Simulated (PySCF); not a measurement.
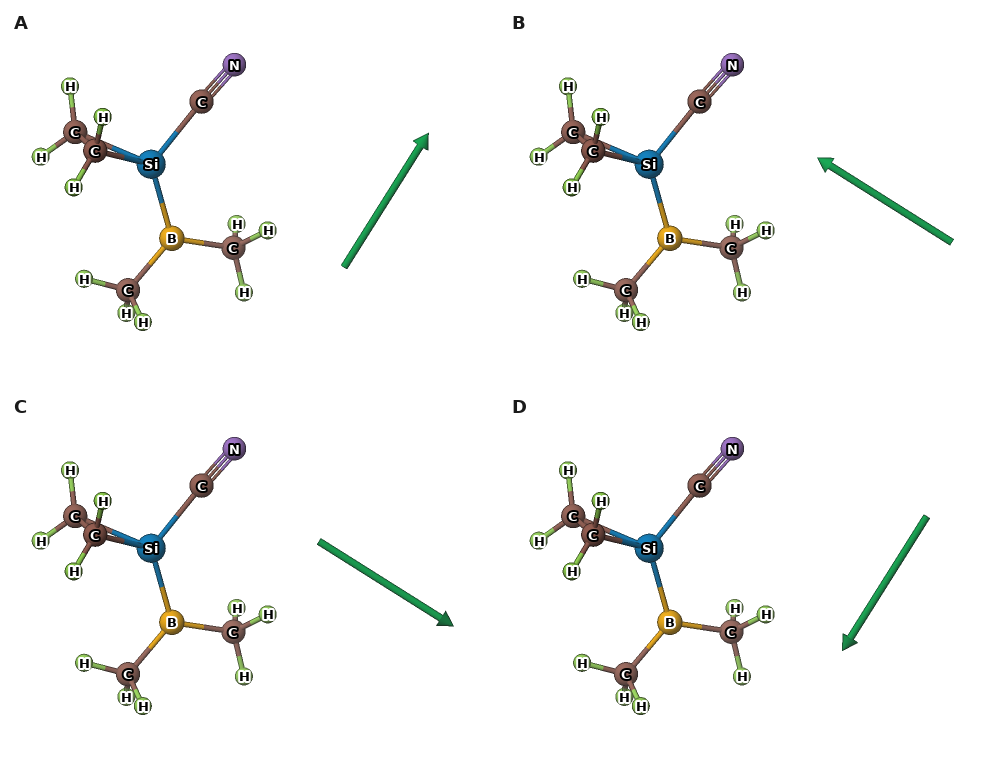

The same molecule four times, each with an arrow. Computed geometry: GFN2-xTB optimisation. No frequency run is at hand to confirm it as a minimum. Level of theory: ωB97X-D/def2-SVPD, gas phase (PySCF 2.14.0).

**Which arrow points along the dipole moment, from the negative to the positive end?**

D. The dipole moment is 4.74 D.

The geometry is semi-empirical. Around B, Si such bond lengths and angles can be off by a tenth of an ångström or more and by several degrees, and values that hang on the shape move with them.

Cost: the TDDFT wB97X-D/def2-SVPD run behind this (18 atoms in its input) needed 2.1 min of wall time on one thread of Arm Neoverse N1, with a peak memory of 1 GiB. The host was shared with other jobs.
